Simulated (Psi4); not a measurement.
## TaF5: geometry relaxation (part 1 of 3)

- system: TaF5, SMILES [F][Ta]([F])([F])([F])[F]
- method: PBE/def2-SVP, RKS, dispersion D4 (Psi4 1.11)

The run did not end well. The geometry comes from this level: GFN2-xTB, rattled.

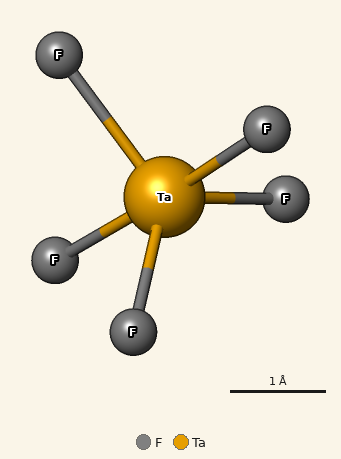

**Figure 1.** The starting structure (ball-and-stick view, seen at a tilt). Sticks mark near contacts.

The input (calc.inp)
```
memory 3.3 GB

molecule mol {
  0 1
  F     -0.973020    -1.248978     0.780387
  Ta     0.017120    -0.020098    -0.049613
  F      1.532475    -0.844835     0.558649
  F     -0.742077    -0.447232    -1.590862
  F      0.988328     1.249007    -0.804984
  F     -0.798928     1.256158     1.034504
  units angstrom
  symmetry c1
}

set {
  basis def2-SVP
  scf_type df
  geom_maxiter 60
  max_force_g_convergence 0.0005
}

e_tot, wfn = optimize("pbe-d4", return_wfn=True)
```

Machine: 2 threads of AMD EPYC (Zen 3), 189 GiB of memory available, shared host.

Run as:
```bash
psi4 calc.inp calc.out -n 2
```

Output
```
Psi4 1.11 release

gradient() will perform analytic gradient computation.

   => Loading Basis Set <=

    Name: DEF2-SVP
    Role: ORBITAL
    Keyword: BASIS

    !!!  WARNING: ECP capability is in beta. Please check occupations closely.  !!!

   => PBE-D4(BJ,EEQ)ATM: Empirical Dispersion <=

        a1 =       0.385750
        a2 =       4.806885
       alp =      16.000000
        s6 =       1.000000
        s8 =       0.959481
        s9 =       1.000000
        ga =       3.000000
        gc =       2.000000
        wf =       6.000000

         ---------------------------------------------------------
                                   SCF
                              RKS Reference
                        2 Threads,   3147 MiB Core
         ---------------------------------------------------------

  ==> Geometry <==

    Molecular point group: c1
    Full point group: C1

    Geometry (in Angstrom), charge = 0, multiplicity = 1:

       Center              X                  Y                   Z               Mass
    ------------   -----------------  -----------------  -----------------  -----------------
         F           -0.984713124335    -1.233328382897     0.814456547369    18.998403162730
         TA           0.005426875665    -0.004448382897    -0.015543452631   180.947995800000
         F            1.520781875665    -0.829185382897     0.592718547369    18.998403162730
         F           -0.753770124335    -0.431582382897    -1.556792452631    18.998403162730
         F            0.976634875665     1.264656617103    -0.770914452631    18.998403162730
         F           -0.810621124335     1.271807617103     1.068573547369    18.998403162730

  Running in c1 symmetry.

  Rotational constants: A =      0.08920  B =      0.07923  C =      0.07815 [cm^-1]
  Rotational constants: A =   2674.23861  B =   2375.19059  C =   2342.84564 [MHz]
  Nuclear repulsion =  325.821859015158452

  Charge       = 0
  Multiplicity = 1
  Electrons    = 58
  Nalpha       = 29
  Nbeta        = 29

  ==> Algorithm <==

  SCF Algorithm Type is DF.
  DIIS enabled.
  MOM disabled.
  Fractional occupation disabled.
  Guess Type is SAD.
  Energy threshold   = 1.00e-08
  Density threshold  = 1.00e-08
  Integral threshold = 1.00e-12

  ==> Primary Basis <==

  Basis Set: DEF2-SVP
    Blend: DEF2-SVP
    Number of shells: 42
    Number of basis functions: 102
    Number of Cartesian functions: 112
    Spherical Harmonics?: true
    Max angular momentum: 3

  Core potential: DEF2-SVP
    Number of shells: 4
    Number of ECP primitives: 10
    Number of ECP core electrons: 60
    Max angular momentum: 3

  ==> DFT Potential <==

   => LibXC <=

    Version 7.1.2

   => Composite Functional: PBE-D4BJEEQATM <=

    PBE GGA Exchange-Correlation Functional

    Deriv               =              1
    GGA                 =           TRUE
    Meta                =          FALSE

    Exchange Hybrid     =          FALSE
    MP2 Hybrid          =          FALSE

   => Exchange Functionals <=

    1.0000     XC_GGA_X_PBE

   => Correlation Functionals <=

    1.0000     XC_GGA_C_PBE

   => LibXC Density Thresholds  <==

    XC_GGA_C_PBE:  1.00E-12
    XC_GGA_X_PBE:  1.00E-15

   => Molecular Quadrature <=

    Radial Scheme          =       TREUTLER
    Pruning Scheme         =           NONE
    Nuclear Scheme         =       TREUTLER

    Blocking Scheme        =         OCTREE
    BS radius alpha        =              1
    Pruning alpha          =              1
    Radial Points          =             75
    Spherical Points       =            302
    Total Points           =         130934
    Total Blocks           =           1040
    Max Points             =            256
    Max Functions          =             98
    Weights Tolerance      =       1.00E-15

   => Loading Basis Set <=

    Name: (DEF2-SVP AUX)
    Role: JKFIT
    Keyword: DF_BASIS_SCF

  ==> Integral Setup <==

  DFHelper Memory: AOs need 0.052 GiB; user supplied 2.030 GiB.
  SCF_SUBTYPE=INCORE selected. In-core MEM_DF algorithm will be used.
  Using in-core AOs.

  ==> MemDFJK: Density-Fitted J/K Matrices <==

    J tasked:                   Yes
    K tasked:                    No
    wK tasked:                   No
    Memory [MiB]:              2078
    Algorithm:                 Core
    Schwarz Cutoff:           1E-12
    Mask sparsity (%):       1.9223
    Fitting Condition:        1E-10

   => Auxiliary Basis Set <=

  Basis Set: (DEF2-SVP AUX)
    Blend: DEF2-UNIVERSAL-JKFIT
    Number of shells: 170
    Number of basis functions: 612
    Number of Cartesian functions: 806
    Spherical Harmonics?: true
    Max angular momentum: 6

  Cached 100.0% of DFT collocation blocks in 0.275 [GiB].

  Minimum eigenvalue in the overlap matrix is 1.0719493037E-02.
  Reciprocal condition number of the overlap matrix is 2.7013516946E-03.
    Using symmetric orthogonalization.

  ==> Pre-Iterations <==

  SCF Guess: Superposition of Atomic Densities via on-the-fly atomic UHF (no occupation information).

   -------------------------
    Irrep   Nso     Nmo
   -------------------------
     A        102     102
   -------------------------
    Total     102     102
   -------------------------

  ==> Iterations <==

                           Total Energy        Delta E     RMS |[F,P]|

   @DF-RKS iter SAD:  -554.77661584496616   -5.54777e+02   0.00000e+00
   @DF-RKS iter   1:  -555.30092810488543   -5.24312e-01   1.08993e-02 DIIS/ADIIS
   @DF-RKS iter   2:  -551.43135437434807    3.86957e+00   3.42260e-02 DIIS/ADIIS
   @DF-RKS iter   3:  -555.66091648079453   -4.22956e+00   4.98948e-03 DIIS/ADIIS
   @DF-RKS iter   4:  -555.71469190591029   -5.37754e-02   2.74272e-03 DIIS/ADIIS
   @DF-RKS iter   5:  -555.74094987463195   -2.62580e-02   5.38149e-04 DIIS/ADIIS
   @DF-RKS iter   6:  -555.74209563085685   -1.14576e-03   1.91682e-04 DIIS/ADIIS
   @DF-RKS iter   7:  -555.74221470872453   -1.19078e-04   7.12031e-05 DIIS
   @DF-RKS iter   8:  -555.74223362085581   -1.89121e-05   1.12564e-05 DIIS
   @DF-RKS iter   9:  -555.74223392413057   -3.03275e-07   6.79072e-06 DIIS
   @DF-RKS iter  10:  -555.74223409547744   -1.71347e-07   4.35847e-07 DIIS
   @DF-RKS iter  11:  -555.74223409619162   -7.14181e-10   8.06739e-08 DIIS
   @DF-RKS iter  12:  -555.74223409620072   -9.09495e-12   6.69008e-08 DIIS
   @DF-RKS iter  13:  -555.74223409621425   -1.35287e-11   1.28864e-08 DIIS
   @DF-RKS iter  14:  -555.74223409621584   -1.59162e-12   6.92406e-10 DIIS
  Energy and wave function converged.

  ==> Post-Iterations <==

   Electrons on quadrature grid:
      Ntotal   =   58.0001066794 ; deviation = 1.067e-04

    Orbital Energies [Eh]
    ---------------------

    Doubly Occupied:

       1A    -24.311218     2A    -24.293491     3A    -24.284441
       4A    -24.283112     5A    -24.274659     6A     -2.711321
       7A     -1.526405     8A     -1.522391     9A     -1.511208
      10A     -1.096438    11A     -1.092979    12A     -1.061589
      13A     -1.050383    14A     -1.027916    15A     -0.488486
      16A     -0.478609    17A     -0.467327    18A     -0.466874
      19A     -0.464798    20A     -0.444989    21A     -0.409422
      22A     -0.403949    23A     -0.401195    24A     -0.398000
      25A     -0.390904    26A     -0.385230    27A     -0.373671
      28A     -0.371041    29A     -0.363330

    Virtual:

      30A     -0.090943    31A     -0.084234    32A     -0.055271
      33A     -0.049770    34A     -0.031906    35A      0.041859
      36A      0.043125    37A      0.048585    38A      0.097422
      39A      0.203597    40A      0.205060    41A      0.215117
      42A      0.216538    43A      0.224055    44A      0.247715
      45A      0.564771    46A      0.683304    47A      0.687498
      48A      0.757788    49A      0.766365    50A      0.811561
      51A      0.954435    52A      0.956343    53A      0.984213
      54A      1.036271    55A      1.118489    56A      1.138934
      57A      1.153322    58A      1.158519    59A      1.212485
      60A      1.220965    61A      1.232663    62A      1.244122
      63A      1.252063    64A      1.254790    65A      1.336199
      66A      1.341914    67A      1.344356    68A      1.355354
      69A      1.365546    70A      1.483999    71A      1.574212
      72A      1.719737    73A      1.737104    74A      1.959166
      75A      1.993551    76A      2.895707    77A      2.899383
      78A      2.902957    79A      2.908135    80A      2.919602
      81A      2.924186    82A      2.927739    83A      2.931333
      84A      2.933115    85A      2.954666    86A      2.962210
      87A      2.966721    88A      2.970606    89A      2.974597
      90A      3.094802    91A      3.101985    92A      3.118372
      93A      3.205148    94A      3.258933    95A      3.271917
      96A      3.287084    97A      3.311563    98A      3.342680
      99A      3.525117   100A      4.444613   101A     70.192866
     102A    643.018452

    Final Occupation by Irrep:
              A
    DOCC [    29 ]
    NA   [    29 ]
    NB   [    29 ]

  @DF-RKS Final Energy:  -555.74223409621584

   => Energetics <=

    Nuclear Repulsion Energy =            325.8218590151584522
    One-Electron Energy =               -1440.6032983528118621
    Two-Electron Energy =                 617.8159463418235191
    DFT Exchange-Correlation Energy =     -58.7728745702009547
    Empirical Dispersion Energy =          -0.0038665301849765
    VV10 Nonlocal Energy =                  0.0000000000000000
    Total Energy =                       -555.7422340962158387

Computation Completed

Properties will be evaluated at   0.000000,   0.000000,   0.000000 [a0]

Properties computed using the SCF density matrix

 Multipole Moments:

 ------------------------------------------------------------------------------------
     Multipole            Electronic (a.u.)      Nuclear  (a.u.)        Total (a.u.)
 ------------------------------------------------------------------------------------

 L = 1.  Multiply by 2.5417464519 to convert [e a0] to [Debye]
 Dipole X            :          0.7964019           -0.7457600            0.0506419
 Dipole Y            :         -0.6856413            0.6112958           -0.0743456
 Dipole Z            :         -2.4106036            2.1359777           -0.2746259
 Magnitude           :                                                    0.2889831

 ------------------------------------------------------------------------------------

	total time  =         25 seconds =       0.42 minutes

         ------------------------------------------------------------
                                   SCF GRAD
         ------------------------------------------------------------

  ==> Geometry <==

    Molecular point group: c1
    Full point group: C1

    Geometry (in Angstrom), charge = 0, multiplicity = 1:

       Center              X                  Y                   Z               Mass
    ------------   -----------------  -----------------  -----------------  -----------------
         F           -0.984713124335    -1.233328382897     0.814456547369    18.998403162730
         TA           0.005426875665    -0.004448382897    -0.015543452631   180.947995800000
         F            1.520781875665    -0.829185382897     0.592718547369    18.998403162730
         F           -0.753770124335    -0.431582382897    -1.556792452631    18.998403162730
         F            0.976634875665     1.264656617103    -0.770914452631    18.998403162730
         F           -0.810621124335     1.271807617103     1.068573547369    18.998403162730

  Nuclear repulsion =  325.821859015158452

  ==> Basis Set <==

  Basis Set: DEF2-SVP
    Blend: DEF2-SVP
    Number of shells: 42
    Number of basis functions: 102
    Number of Cartesian functions: 112
    Spherical Harmonics?: true
    Max angular momentum: 3

  Core potential: DEF2-SVP
    Number of shells: 4
    Number of ECP primitives: 10
    Number of ECP core electrons: 60
    Max angular momentum: 3

  ==> DFJKGrad: Density-Fitted SCF Gradients <==

    Gradient:                    1
    J tasked:                  Yes
    K tasked:                   No
    wK tasked:                  No
    Integrals threads:           2
    Memory [MiB]:             2360
    Schwarz Cutoff:          1E-12
    Fitting Condition:       1E-10

   => Auxiliary Basis Set <=

  Basis Set: (DEF2-SVP AUX)
    Blend: DEF2-UNIVERSAL-JKFIT
    Number of shells: 170
    Number of basis functions: 612
    Number of Cartesian functions: 806
    Spherical Harmonics?: true
    Max angular momentum: 6

   => Molecular Quadrature <=

    Radial Scheme          =       TREUTLER
    Pruning Scheme         =           NONE
    Nuclear Scheme         =       TREUTLER

    Blocking Scheme        =         OCTREE
    BS radius alpha        =              1
    Pruning alpha          =              1
    Radial Points          =             75
    Spherical Points       =            302
    Total Points           =         130934
    Total Blocks           =           1040
    Max Points             =            256
    Max Functions          =             98
    Weights Tolerance      =       1.00E-15

  -Total Gradient:
     Atom            X                  Y                   Z
    ------   -----------------  -----------------  -----------------
       1        0.054705756516     0.070170749676    -0.046391118576
       2       -0.000300528138    -0.014801138925    -0.064340364522
       3       -0.030313325704     0.017379875852    -0.008613723959
       4        0.033091067649     0.020462883465     0.075469510166
       5       -0.062469344302    -0.082197236721     0.049383730678
       6        0.005192210288    -0.011553736666    -0.005524223261

	total time  =          6 seconds =       0.10 minutes

    			-----------------------------------------

    			 OPTKING 3.0: for geometry optimizations

    			        with contributions from

    			-----------------------------------------

	                            ===> Fragment 1 <==

	 Z (Atomic Numbers)          Masses                          Geom
	       9.000000            18.998403         -1.86083812 -2.33065287  1.53909982
	      73.000000            180.947996         0.01025531 -0.00840623 -0.02937287
	       9.000000            18.998403          2.87386124 -1.56693328  1.12007572
	       9.000000            18.998403         -1.42441910 -0.81557250 -2.94191137
	       9.000000            18.998403          1.84557244  2.38985465 -1.45681718
	       9.000000            18.998403         -1.53185192  2.40336808  2.01931135

	 - Coordinate -           - BOHR/RAD -       - ANG/DEG -
	 R(1,2)           =         3.369559           1.783094
	 R(2,3)           =         3.456946           1.829337
	 R(2,4)           =         3.345548           1.770388
	 R(2,5)           =         3.340306           1.767614
	 R(2,6)           =         3.520207           1.862813
	 B(1,2,3)         =         1.565294          89.684760
	 B(1,2,4)         =         1.571629          90.047715
	 L(1,2,5)         =         3.093441         177.241117
	 l(1,2,5)         =         3.141593         180.000000
	 B(1,2,6)         =         1.528800          87.593777
	 B(3,2,4)         =         2.136398         122.406603
	 B(3,2,5)         =         1.581440          90.609839
	 B(3,2,6)         =         2.069461         118.571394
	 B(4,2,5)         =         1.607618          92.109709
	 B(4,2,6)         =         2.076121         118.952954
	 B(5,2,6)         =         1.568294          89.856619

	        --- Internal Coordinate Step in ANG or DEG, aJ/ANG or AJ/DEG ---
	-------------------------------------------------------------------------------
	           Coordinate      Previous         Force          Change          New
	           ----------      --------        ------          ------        ------
[... cut ...]
  Multiplicity = 1
  Electrons    = 58
  Nalpha       = 29
  Nbeta        = 29

   => Molecular Quadrature <=

    Radial Scheme          =       TREUTLER
    Pruning Scheme         =           NONE
    Nuclear Scheme         =       TREUTLER
```

Time and hardware: the Psi4 run behind this (6 atoms in its input) was stopped at its time limit after 11 min of wall time on 2 threads of AMD EPYC (Zen 3). The machine was shared, so the time is rough.
